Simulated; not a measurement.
Molecular dynamics of SiNH3F2 (part 1 of 3)

The run: molecular dynamics of SiNH3F2. Method and program: RKS PBE0/cc-pVDZ.

It belongs to a series of runs on one base structure; here: dynamics from the highest image of the converged band. Figures and captions count atoms from 1; the log counts them from 0 in places.

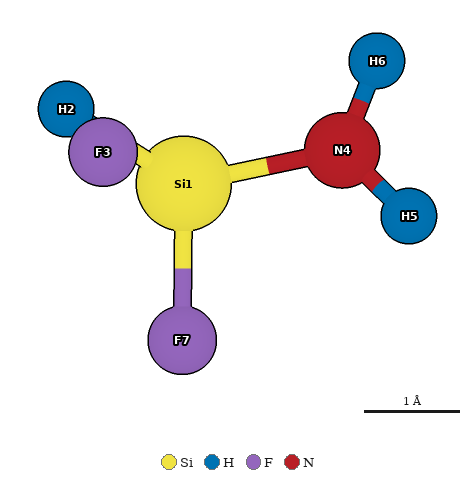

The input geometry (ball-and-stick view, seen at a tilt; atoms are numbered from 1 in the order of the input).

### Input
```yaml
crystal:
  periodic: [false, false, false]
  atoms:
    - { symbol: Si, position_ang: [-0.277182, 0.140249, 0.422026] }
    - { symbol: H, position_ang: [1.133972, 0.006169, 1.208055] }
    - { symbol: F, position_ang: [1.657741, -0.112718, 0.114464] }
    - { symbol: "N", position_ang: [-0.873494, 1.437525, -0.509503] }
    - { symbol: H, position_ang: [-1.242583, 1.319597, -1.448021] }
    - { symbol: H, position_ang: [-0.761472, 2.406251, -0.236887] }
    - { symbol: F, position_ang: [-0.838582, -1.173572, -0.399033] }
basis:
  gaussian: { orbitals: cc-pVDZ }
hamiltonian:
  xc: pbe0
md:
  timestep: 0.5
  n_steps: 200
  ensemble: nve
  temperature: 100.0
  initial_velocities: maxwell_boltzmann
  seed: 8560
```

Run on 2 threads of Arm Neoverse V1, 24 GiB of memory available, shared host.

Launch command:
```bash
dft run input.yaml --threads 2 --pin off --max-ram 3072MiB --backend cpu --events-out ev --progress --plain --runs-dir out
```

### Output
```
Engine: dft, aarch64-unknown-linux-gnu
Functional definition: PBE0
  parameter a = 0.25
  parameter kappa = 0.804
  parameter beta = 0.06672455060314922
  exchange = (1 - a)*pbe_x(kappa = kappa, mu = beta*pi^2/3) + a*exact_x
  correlation = pbe_c(beta = beta)
795 factors; integrals over basis functions are off by at most 3.9e-4 eV
mean field evaluation 1: about -14834.3415 eV, gradient 6.0e1 eV
mean field evaluation 2: about -14825.1963 eV, gradient 8.9e1 eV
mean field evaluation 4: about -14840.7038 eV, gradient 4.8e0 eV
mean field evaluation 8: about -14840.7664 eV, gradient 7.9e-2 eV
mean field evaluation 16: about -14840.7664 eV, gradient 2.3e-5 eV
mean field -14840.76641654 eV, -545.3881063752 hartree, gradient 2.3e-5 eV, S^2 0.000000; 0 other end points of the search recorded, 0 dependent functions left out
the calculation of the forces begins
reference -14840.76643835 eV, -545.3881071765 hartree; 21, 21 occupied and 54, 54 virtual orbitals, 795 factors
md step     0: t =     0.00 fs  T =   100.0 K  F+E_penalty+E_count = -14840.76641654 eV  E_kin = 0.064630 eV  conserved = -14840.70178654 eV  (26 SCF iters)
these checks for a lower state are left out or cut short: starts, cluster_reference, orbital_swaps, neighbouring_geometries, increment
795 factors; integrals over basis functions are off by at most 3.8e-4 eV
mean field -14840.76417125 eV, -545.3880238621 hartree, gradient 1.4e-5 eV, S^2 0.000000; 0 other end points of the search recorded, 0 dependent functions left out
the calculation of the forces begins
reference -14840.76419303 eV, -545.3880246625 hartree; 21, 21 occupied and 54, 54 virtual orbitals, 795 factors
md step     1: t =     0.50 fs  T =    96.6 K  F+E_penalty+E_count = -14840.76417125 eV  E_kin = 0.062434 eV  conserved = -14840.70173773 eV  (26 SCF iters)
[... from here on the SCF iterations and repeated set-up lines of each step are left out, up to the last step ...]
md step     2: t =     1.00 fs  T =    87.9 K  F+E_penalty+E_count = -14840.75843041 eV  E_kin = 0.056841 eV  conserved = -14840.70158915 eV  (25 SCF iters)
md step     3: t =     1.50 fs  T =    77.5 K  F+E_penalty+E_count = -14840.75152237 eV  E_kin = 0.050116 eV  conserved = -14840.70140661 eV  (26 SCF iters)
md step     4: t =     2.00 fs  T =    69.6 K  F+E_penalty+E_count = -14840.74626895 eV  E_kin = 0.044986 eV  conserved = -14840.70128333 eV  (24 SCF iters)
md step     5: t =     2.50 fs  T =    67.0 K  F+E_penalty+E_count = -14840.74456690 eV  E_kin = 0.043283 eV  conserved = -14840.70128425 eV  (24 SCF iters)
md step     6: t =     3.00 fs  T =    69.6 K  F+E_penalty+E_count = -14840.74640970 eV  E_kin = 0.045007 eV  conserved = -14840.70140240 eV  (24 SCF iters)
md step     7: t =     3.50 fs  T =    74.9 K  F+E_penalty+E_count = -14840.74998945 eV  E_kin = 0.048425 eV  conserved = -14840.70156470 eV  (25 SCF iters)
md step     8: t =     4.00 fs  T =    79.1 K  F+E_penalty+E_count = -14840.75279560 eV  E_kin = 0.051114 eV  conserved = -14840.70168153 eV  (32 SCF iters)
md step     9: t =     4.50 fs  T =    79.4 K  F+E_penalty+E_count = -14840.75298355 eV  E_kin = 0.051285 eV  conserved = -14840.70169836 eV  (32 SCF iters)
md step    10: t =     5.00 fs  T =    75.2 K  F+E_penalty+E_count = -14840.75023622 eV  E_kin = 0.048621 eV  conserved = -14840.70161521 eV  (31 SCF iters)
md step    11: t =     5.50 fs  T =    68.6 K  F+E_penalty+E_count = -14840.74579674 eV  E_kin = 0.044323 eV  conserved = -14840.70147411 eV  (30 SCF iters)
md step    12: t =     6.00 fs  T =    62.7 K  F+E_penalty+E_count = -14840.74184097 eV  E_kin = 0.040509 eV  conserved = -14840.70133207 eV  (26 SCF iters)
md step    13: t =     6.50 fs  T =    60.9 K  F+E_penalty+E_count = -14840.74058641 eV  E_kin = 0.039347 eV  conserved = -14840.70123908 eV  (24 SCF iters)
md step    14: t =     7.00 fs  T =    65.4 K  F+E_penalty+E_count = -14840.74349629 eV  E_kin = 0.042272 eV  conserved = -14840.70122418 eV  (24 SCF iters)
md step    15: t =     7.50 fs  T =    76.6 K  F+E_penalty+E_count = -14840.75080692 eV  E_kin = 0.049515 eV  conserved = -14840.70129156 eV  (31 SCF iters)
md step    16: t =     8.00 fs  T =    92.9 K  F+E_penalty+E_count = -14840.76147170 eV  E_kin = 0.060054 eV  conserved = -14840.70141760 eV  (30 SCF iters)
md step    17: t =     8.50 fs  T =   111.4 K  F+E_penalty+E_count = -14840.77354027 eV  E_kin = 0.071984 eV  conserved = -14840.70155646 eV  (30 SCF iters)
md step    18: t =     9.00 fs  T =   128.8 K  F+E_penalty+E_count = -14840.78489223 eV  E_kin = 0.083241 eV  conserved = -14840.70165135 eV  (26 SCF iters)
md step    19: t =     9.50 fs  T =   143.1 K  F+E_penalty+E_count = -14840.79413081 eV  E_kin = 0.092475 eV  conserved = -14840.70165559 eV  (31 SCF iters)
md step    20: t =    10.00 fs  T =   154.3 K  F+E_penalty+E_count = -14840.80129509 eV  E_kin = 0.099735 eV  conserved = -14840.70155976 eV  (30 SCF iters)
md step    21: t =    10.50 fs  T =   164.9 K  F+E_penalty+E_count = -14840.80797971 eV  E_kin = 0.106570 eV  conserved = -14840.70140936 eV  (30 SCF iters)
md step    22: t =    11.00 fs  T =   178.4 K  F+E_penalty+E_count = -14840.81661793 eV  E_kin = 0.115326 eV  conserved = -14840.70129200 eV  (30 SCF iters)
md step    23: t =    11.50 fs  T =   197.8 K  F+E_penalty+E_count = -14840.82914670 eV  E_kin = 0.127857 eV  conserved = -14840.70128956 eV  (31 SCF iters)
md step    24: t =    12.00 fs  T =   223.4 K  F+E_penalty+E_count = -14840.84577811 eV  E_kin = 0.144355 eV  conserved = -14840.70142325 eV  (30 SCF iters)
md step    25: t =    12.50 fs  T =   252.3 K  F+E_penalty+E_count = -14840.86468889 eV  E_kin = 0.163055 eV  conserved = -14840.70163399 eV  (30 SCF iters)
md step    26: t =    13.00 fs  T =   280.2 K  F+E_penalty+E_count = -14840.88290537 eV  E_kin = 0.181090 eV  conserved = -14840.70181565 eV  (30 SCF iters)
md step    27: t =    13.50 fs  T =   303.3 K  F+E_penalty+E_count = -14840.89789482 eV  E_kin = 0.196021 eV  conserved = -14840.70187382 eV  (29 SCF iters)
md step    28: t =    14.00 fs  T =   320.6 K  F+E_penalty+E_count = -14840.90898085 eV  E_kin = 0.207208 eV  conserved = -14840.70177258 eV  (29 SCF iters)
md step    29: t =    14.50 fs  T =   334.7 K  F+E_penalty+E_count = -14840.91786098 eV  E_kin = 0.216307 eV  conserved = -14840.70155366 eV  (31 SCF iters)
md step    30: t =    15.00 fs  T =   350.7 K  F+E_penalty+E_count = -14840.92794996 eV  E_kin = 0.226629 eV  conserved = -14840.70132112 eV  (30 SCF iters)
md step    31: t =    15.50 fs  T =   373.8 K  F+E_penalty+E_count = -14840.94279087 eV  E_kin = 0.241595 eV  conserved = -14840.70119610 eV  (30 SCF iters)
md step    32: t =    16.00 fs  T =   406.9 K  F+E_penalty+E_count = -14840.96424640 eV  E_kin = 0.262994 eV  conserved = -14840.70125285 eV  (29 SCF iters)
md step    33: t =    16.50 fs  T =   448.6 K  F+E_penalty+E_count = -14840.99141533 eV  E_kin = 0.289939 eV  conserved = -14840.70147592 eV  (29 SCF iters)
md step    34: t =    17.00 fs  T =   493.8 K  F+E_penalty+E_count = -14841.02088837 eV  E_kin = 0.319117 eV  conserved = -14840.70177140 eV  (30 SCF iters)
md step    35: t =    17.50 fs  T =   535.6 K  F+E_penalty+E_count = -14841.04817868 eV  E_kin = 0.346158 eV  conserved = -14840.70202024 eV  (30 SCF iters)
md step    36: t =    18.00 fs  T =   568.5 K  F+E_penalty+E_count = -14841.06954879 eV  E_kin = 0.367418 eV  conserved = -14840.70213043 eV  (26 SCF iters)
md step    37: t =    18.50 fs  T =   590.1 K  F+E_penalty+E_count = -14841.08344369 eV  E_kin = 0.381381 eV  conserved = -14840.70206252 eV  (30 SCF iters)
md step    38: t =    19.00 fs  T =   602.3 K  F+E_penalty+E_count = -14841.09110827 eV  E_kin = 0.389273 eV  conserved = -14840.70183499 eV  (30 SCF iters)
md step    39: t =    19.50 fs  T =   610.8 K  F+E_penalty+E_count = -14841.09627003 eV  E_kin = 0.394746 eV  conserved = -14840.70152389 eV  (30 SCF iters)
md step    40: t =    20.00 fs  T =   623.0 K  F+E_penalty+E_count = -14841.10390417 eV  E_kin = 0.402653 eV  conserved = -14840.70125085 eV  (29 SCF iters)
md step    41: t =    20.50 fs  T =   645.5 K  F+E_penalty+E_count = -14841.11831108 eV  E_kin = 0.417167 eV  conserved = -14840.70114401 eV  (29 SCF iters)
md step    42: t =    21.00 fs  T =   680.6 K  F+E_penalty+E_count = -14841.14113677 eV  E_kin = 0.439859 eV  conserved = -14840.70127741 eV  (29 SCF iters)
md step    43: t =    21.50 fs  T =   725.1 K  F+E_penalty+E_count = -14841.17026278 eV  E_kin = 0.468641 eV  conserved = -14840.70162224 eV  (29 SCF iters)
md step    44: t =    22.00 fs  T =   770.9 K  F+E_penalty+E_count = -14841.20029400 eV  E_kin = 0.498251 eV  conserved = -14840.70204295 eV  (29 SCF iters)
md step    45: t =    22.50 fs  T =   808.2 K  F+E_penalty+E_count = -14841.22468553 eV  E_kin = 0.522342 eV  conserved = -14840.70234395 eV  (29 SCF iters)
md step    46: t =    23.00 fs  T =   830.0 K  F+E_penalty+E_count = -14841.23877086 eV  E_kin = 0.536419 eV  conserved = -14840.70235235 eV  (29 SCF iters)
md step    47: t =    23.50 fs  T =   836.1 K  F+E_penalty+E_count = -14841.24237757 eV  E_kin = 0.540356 eV  conserved = -14840.70202174 eV  (29 SCF iters)
md step    48: t =    24.00 fs  T =   833.9 K  F+E_penalty+E_count = -14841.24044940 eV  E_kin = 0.538941 eV  conserved = -14840.70150808 eV  (28 SCF iters)
md step    49: t =    24.50 fs  T =   834.8 K  F+E_penalty+E_count = -14841.24063851 eV  E_kin = 0.539521 eV  conserved = -14840.70111732 eV  (29 SCF iters)
md step    50: t =    25.00 fs  T =   847.4 K  F+E_penalty+E_count = -14841.24877029 eV  E_kin = 0.547678 eV  conserved = -14840.70109222 eV  (29 SCF iters)
md step    51: t =    25.50 fs  T =   872.5 K  F+E_penalty+E_count = -14841.26529322 eV  E_kin = 0.563879 eV  conserved = -14840.70141468 eV  (29 SCF iters)
md step    52: t =    26.00 fs  T =   903.1 K  F+E_penalty+E_count = -14841.28549917 eV  E_kin = 0.583656 eV  conserved = -14840.70184347 eV  (29 SCF iters)
md step    53: t =    26.50 fs  T =   929.7 K  F+E_penalty+E_count = -14841.30301470 eV  E_kin = 0.600883 eV  conserved = -14840.70213131 eV  (29 SCF iters)
md step    54: t =    27.00 fs  T =   945.9 K  F+E_penalty+E_count = -14841.31351358 eV  E_kin = 0.611337 eV  conserved = -14840.70217635 eV  (25 SCF iters)
md step    55: t =    27.50 fs  T =   950.6 K  F+E_penalty+E_count = -14841.31637702 eV  E_kin = 0.614365 eV  conserved = -14840.70201234 eV  (29 SCF iters)
md step    56: t =    28.00 fs  T =   947.8 K  F+E_penalty+E_count = -14841.31427960 eV  E_kin = 0.612548 eV  conserved = -14840.70173129 eV  (30 SCF iters)
md step    57: t =    28.50 fs  T =   944.3 K  F+E_penalty+E_count = -14841.31175855 eV  E_kin = 0.610321 eV  conserved = -14840.70143747 eV  (30 SCF iters)
md step    58: t =    29.00 fs  T =   947.3 K  F+E_penalty+E_count = -14841.31350453 eV  E_kin = 0.612266 eV  conserved = -14840.70123877 eV  (30 SCF iters)
md step    59: t =    29.50 fs  T =   961.4 K  F+E_penalty+E_count = -14841.32260659 eV  E_kin = 0.621373 eV  conserved = -14840.70123353 eV  (29 SCF iters)
md step    60: t =    30.00 fs  T =   986.5 K  F+E_penalty+E_count = -14841.33903470 eV  E_kin = 0.637570 eV  conserved = -14840.70146479 eV  (30 SCF iters)
md step    61: t =    30.50 fs  T =  1016.9 K  F+E_penalty+E_count = -14841.35906908 eV  E_kin = 0.657206 eV  conserved = -14840.70186320 eV  (29 SCF iters)
md step    62: t =    31.00 fs  T =  1043.2 K  F+E_penalty+E_count = -14841.37648373 eV  E_kin = 0.674248 eV  conserved = -14840.70223622 eV  (29 SCF iters)
md step    63: t =    31.50 fs  T =  1057.1 K  F+E_penalty+E_count = -14841.38555121 eV  E_kin = 0.683199 eV  conserved = -14840.70235183 eV  (29 SCF iters)
md step    64: t =    32.00 fs  T =  1055.9 K  F+E_penalty+E_count = -14841.38452809 eV  E_kin = 0.682427 eV  conserved = -14840.70210153 eV  (29 SCF iters)
md step    65: t =    32.50 fs  T =  1045.2 K  F+E_penalty+E_count = -14841.37717276 eV  E_kin = 0.675540 eV  conserved = -14840.70163295 eV  (29 SCF iters)
md step    66: t =    33.00 fs  T =  1035.4 K  F+E_penalty+E_count = -14841.37046758 eV  E_kin = 0.669186 eV  conserved = -14840.70128125 eV  (29 SCF iters)
md step    67: t =    33.50 fs  T =  1034.2 K  F+E_penalty+E_count = -14841.36968478 eV  E_kin = 0.668398 eV  conserved = -14840.70128702 eV  (29 SCF iters)
md step    68: t =    34.00 fs  T =  1041.7 K  F+E_penalty+E_count = -14841.37486136 eV  E_kin = 0.673279 eV  conserved = -14840.70158207 eV  (29 SCF iters)
md step    69: t =    34.50 fs  T =  1051.9 K  F+E_penalty+E_count = -14841.38170621 eV  E_kin = 0.679813 eV  conserved = -14840.70189367 eV  (29 SCF iters)
md step    70: t =    35.00 fs  T =  1057.6 K  F+E_penalty+E_count = -14841.38553307 eV  E_kin = 0.683519 eV  conserved = -14840.70201425 eV  (29 SCF iters)
md step    71: t =    35.50 fs  T =  1056.0 K  F+E_penalty+E_count = -14841.38441022 eV  E_kin = 0.682483 eV  conserved = -14840.70192764 eV  (29 SCF iters)
md step    72: t =    36.00 fs  T =  1048.8 K  F+E_penalty+E_count = -14841.37956671 eV  E_kin = 0.677827 eV  conserved = -14840.70173964 eV  (26 SCF iters)
md step    73: t =    36.50 fs  T =  1040.3 K  F+E_penalty+E_count = -14841.37389130 eV  E_kin = 0.672329 eV  conserved = -14840.70156227 eV  (30 SCF iters)
md step    74: t =    37.00 fs  T =  1034.7 K  F+E_penalty+E_count = -14841.37020078 eV  E_kin = 0.668743 eV  conserved = -14840.70145770 eV  (30 SCF iters)
md step    75: t =    37.50 fs  T =  1034.7 K  F+E_penalty+E_count = -14841.37019299 eV  E_kin = 0.668749 eV  conserved = -14840.70144384 eV  (30 SCF iters)
md step    76: t =    38.00 fs  T =  1040.6 K  F+E_penalty+E_count = -14841.37408549 eV  E_kin = 0.672564 eV  conserved = -14840.70152105 eV  (30 SCF iters)
md step    77: t =    38.50 fs  T =  1050.5 K  F+E_penalty+E_count = -14841.38060196 eV  E_kin = 0.678924 eV  conserved = -14840.70167841 eV  (30 SCF iters)
md step    78: t =    39.00 fs  T =  1060.4 K  F+E_penalty+E_count = -14841.38722564 eV  E_kin = 0.685358 eV  conserved = -14840.70186808 eV  (30 SCF iters)
md step    79: t =    39.50 fs  T =  1066.2 K  F+E_penalty+E_count = -14841.39105658 eV  E_kin = 0.689074 eV  conserved = -14840.70198233 eV  (30 SCF iters)
md step    80: t =    40.00 fs  T =  1065.4 K  F+E_penalty+E_count = -14841.39049463 eV  E_kin = 0.688592 eV  conserved = -14840.70190231 eV  (30 SCF iters)
md step    81: t =    40.50 fs  T =  1060.3 K  F+E_penalty+E_count = -14841.38691955 eV  E_kin = 0.685289 eV  conserved = -14840.70163067 eV  (30 SCF iters)
md step    82: t =    41.00 fs  T =  1056.9 K  F+E_penalty+E_count = -14841.38446940 eV  E_kin = 0.683099 eV  conserved = -14840.70137028 eV  (30 SCF iters)
md step    83: t =    41.50 fs  T =  1060.8 K  F+E_penalty+E_count = -14841.38697685 eV  E_kin = 0.685602 eV  conserved = -14840.70137484 eV  (29 SCF iters)
md step    84: t =    42.00 fs  T =  1071.7 K  F+E_penalty+E_count = -14841.39431883 eV  E_kin = 0.692643 eV  conserved = -14840.70167561 eV  (30 SCF iters)
md step    85: t =    42.50 fs  T =  1083.0 K  F+E_penalty+E_count = -14841.40200307 eV  E_kin = 0.699974 eV  conserved = -14840.70202926 eV  (30 SCF iters)
md step    86: t =    43.00 fs  T =  1087.0 K  F+E_penalty+E_count = -14841.40469543 eV  E_kin = 0.702532 eV  conserved = -14840.70216361 eV  (30 SCF iters)
md step    87: t =    43.50 fs  T =  1080.4 K  F+E_penalty+E_count = -14841.40026083 eV  E_kin = 0.698255 eV  conserved = -14840.70200624 eV  (30 SCF iters)
md step    88: t =    44.00 fs  T =  1066.5 K  F+E_penalty+E_count = -14841.39097448 eV  E_kin = 0.689292 eV  conserved = -14840.70168271 eV  (30 SCF iters)
md step    89: t =    44.50 fs  T =  1052.7 K  F+E_penalty+E_count = -14841.38173851 eV  E_kin = 0.680357 eV  conserved = -14840.70138113 eV  (30 SCF iters)
md step    90: t =    45.00 fs  T =  1045.9 K  F+E_penalty+E_count = -14841.37721344 eV  E_kin = 0.675973 eV  conserved = -14840.70124074 eV  (27 SCF iters)
md step    91: t =    45.50 fs  T =  1049.5 K  F+E_penalty+E_count = -14841.37959772 eV  E_kin = 0.678285 eV  conserved = -14840.70131251 eV  (30 SCF iters)
md step    92: t =    46.00 fs  T =  1061.7 K  F+E_penalty+E_count = -14841.38776607 eV  E_kin = 0.686202 eV  conserved = -14840.70156437 eV  (30 SCF iters)
md step    93: t =    46.50 fs  T =  1076.7 K  F+E_penalty+E_count = -14841.39776180 eV  E_kin = 0.695858 eV  conserved = -14840.70190372 eV  (30 SCF iters)
md step    94: t =    47.00 fs  T =  1086.4 K  F+E_penalty+E_count = -14841.40434072 eV  E_kin = 0.702159 eV  conserved = -14840.70218193 eV  (30 SCF iters)
md step    95: t =    47.50 fs  T =  1084.6 K  F+E_penalty+E_count = -14841.40325612 eV  E_kin = 0.701004 eV  conserved = -14840.70225185 eV  (30 SCF iters)
md step    96: t =    48.00 fs  T =  1070.1 K  F+E_penalty+E_count = -14841.39360532 eV  E_kin = 0.691587 eV  conserved = -14840.70201789 eV  (30 SCF iters)
md step    97: t =    48.50 fs  T =  1048.5 K  F+E_penalty+E_count = -14841.37920112 eV  E_kin = 0.677660 eV  conserved = -14840.70154078 eV  (31 SCF iters)
md step    98: t =    49.00 fs  T =  1031.0 K  F+E_penalty+E_count = -14841.36745312 eV  E_kin = 0.666363 eV  conserved = -14840.70109022 eV  (30 SCF iters)
md step    99: t =    49.50 fs  T =  1027.7 K  F+E_penalty+E_count = -14841.36518610 eV  E_kin = 0.664181 eV  conserved = -14840.70100479 eV  (30 SCF iters)
md step   100: t =    50.00 fs  T =  1040.1 K  F+E_penalty+E_count = -14841.37363803 eV  E_kin = 0.672247 eV  conserved = -14840.70139081 eV  (30 SCF iters)
md step   101: t =    50.50 fs  T =  1059.8 K  F+E_penalty+E_count = -14841.38696097 eV  E_kin = 0.684975 eV  conserved = -14840.70198589 eV  (30 SCF iters)
md step   102: t =    51.00 fs  T =  1073.3 K  F+E_penalty+E_count = -14841.39608715 eV  E_kin = 0.693699 eV  conserved = -14840.70238766 eV  (30 SCF iters)
md step   103: t =    51.50 fs  T =  1071.2 K  F+E_penalty+E_count = -14841.39472350 eV  E_kin = 0.692343 eV  conserved = -14840.70238070 eV  (30 SCF iters)
md step   104: t =    52.00 fs  T =  1053.2 K  F+E_penalty+E_count = -14841.38274274 eV  E_kin = 0.680714 eV  conserved = -14840.70202909 eV  (30 SCF iters)
md step   105: t =    52.50 fs  T =  1027.2 K  F+E_penalty+E_count = -14841.36540461 eV  E_kin = 0.663854 eV  conserved = -14840.70155106 eV  (30 SCF iters)
md step   106: t =    53.00 fs  T =  1004.0 K  F+E_penalty+E_count = -14841.35008291 eV  E_kin = 0.648916 eV  conserved = -14840.70116661 eV  (30 SCF iters)
md step   107: t =    53.50 fs  T =   993.0 K  F+E_penalty+E_count = -14841.34279446 eV  E_kin = 0.641775 eV  conserved = -14840.70101947 eV  (30 SCF iters)
```

Run time: the PBE0/cc-pVDZ dynamics run behind this (7 atoms in its input) took 4.4 min (wall time) on 2 threads of Arm Neoverse V1. The machine was shared with other jobs. The program was a development build.
